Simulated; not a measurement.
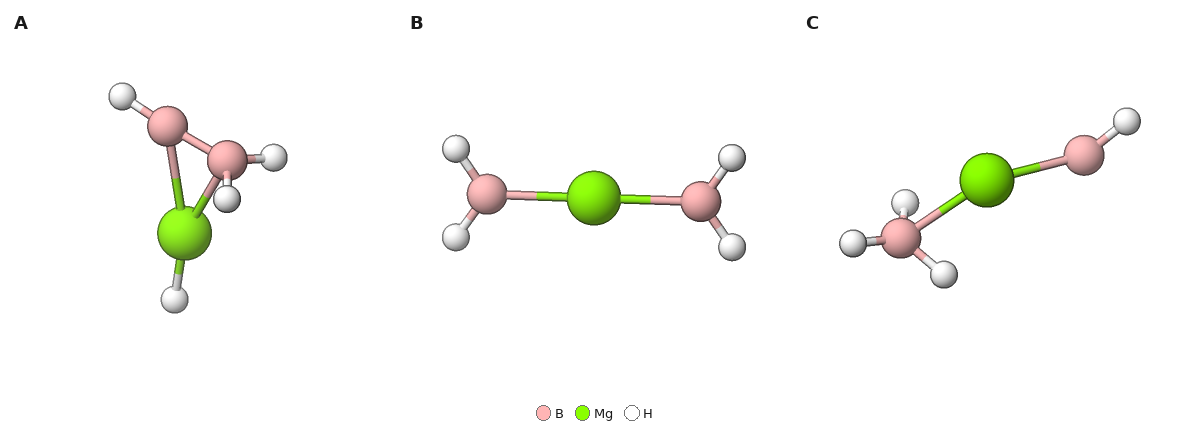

3 stationary structures of one formula. Geometries: PBE0-D4/def2-TZVP. Electronic energies: r2SCAN-D4/def2-TZVPP, without zero-point energy. No frequency run is at hand to confirm each as a minimum. Each is one conformer, not always the lowest.

Which structure is the most stable?

A is lowest (Cs); B lies 35.7 kcal/mol above it, C lies 62.2 kcal/mol above it (Cs).

Run times: 3 timed runs behind this (r2SCAN-D4/def2-TZVPP; inputs of 7 atoms) took 2 to 2.9 s of wall time each, on 2 threads of Arm Neoverse V2. The hosts were shared, so the times are rough. The program was a development build.
